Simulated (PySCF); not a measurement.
C₂H₃NO (SMILES [H]/N=C\C=O)

```xyz
7

N     1.5094   -0.0614    0.1286
C     0.3764    0.4532    0.2911
C    -0.9173   -0.1246   -0.1760
O    -1.9906    0.3836   -0.0099
H     1.5124   -0.9534   -0.3702
H     0.3164    1.4014    0.8166
H    -0.8033   -1.0940   -0.7072
```

Geometry: GFN2-xTB.

These are results of PBE0/def2-SVPD, SCF density, gas phase in PySCF 2.14.0, not measurements.

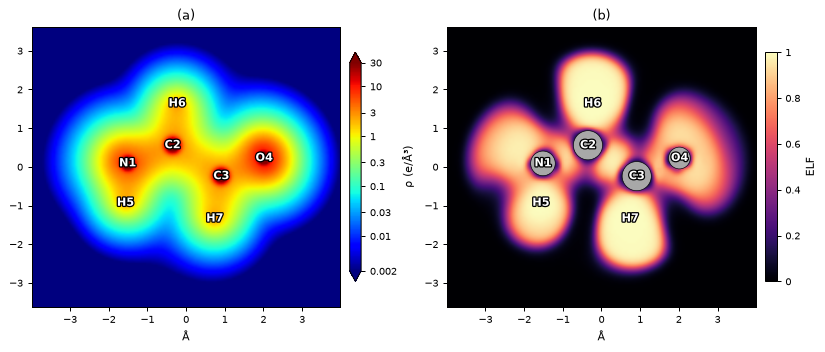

Figure 1. (a) total electron density; (b) electron localisation function on the molecular plane. Grey discs cover the atomic cores in the ELF map.

Describe what can be read from this map.

Answer. The section cuts through N, C, O and H sites.
C–O (1.20 Å): ρ is about 3.4 e/Å³ halfway; the ELF peaks at about 0.85 between the atoms: a short, multiple covalent bond.
C–N (1.25 Å): the density is about 2.9 e/Å³ at the midpoint; the ELF peaks at about 0.90 between the atoms: a short, multiple covalent bond.
C–C (1.49 Å): ρ is about 1.8 e/Å³ halfway; the ELF peaks at about 0.95 between the atoms: a shared electron pair.
N–H (1.02 Å): the density is about 2.8 e/Å³ at the midpoint; the ELF climbs to about 1 towards the hydrogen, as it does in any bond to H (a covalent bond by its length).
C–H (1.09 Å): ρ is about 2 e/Å³ halfway; the ELF climbs to about 1 towards the hydrogen: a covalent bond by its length.
The ELF also peaks beside O4 and N1, away from the bonds: lone-pair regions.

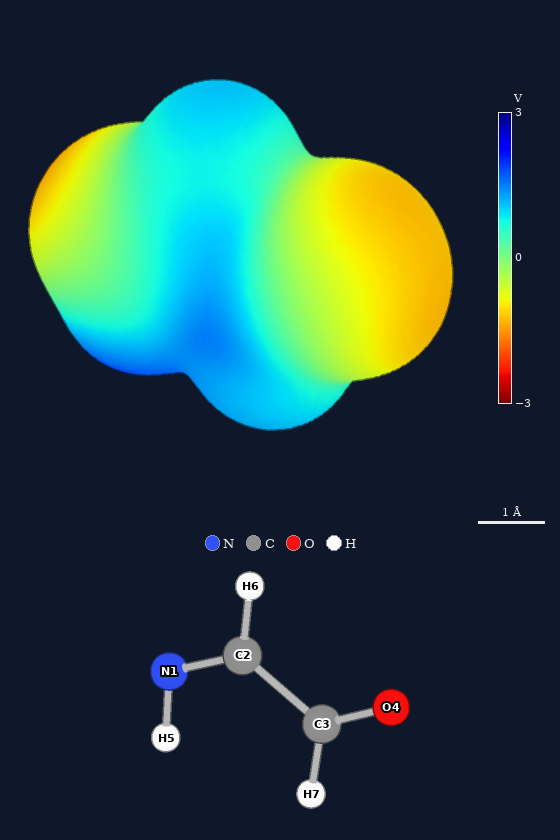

Figure 2. The molecular electrostatic potential painted on the density surface at 0.002 e/bohr³, seen at a tilt; red is negative and blue positive. The bare structure is drawn below in the same view.

Which sites attract a positive test charge, and which a negative one?

Answer. A positive charge is drawn to the negative regions and a negative charge to the positive ones. The most negative region (about −1.4 V) lies over N1, the most positive (about +2.0 V) over H5. N1 is a likely acceptor of a hydrogen bond.

Time and hardware: the TDDFT PBE0/def2-SVPD run behind this (7 atoms in its input) needed 5.1 s of wall time on one thread of Intel Xeon Platinum 8488C, with a peak memory of 0.46 GiB. The host was shared with other jobs, which can slow a run.
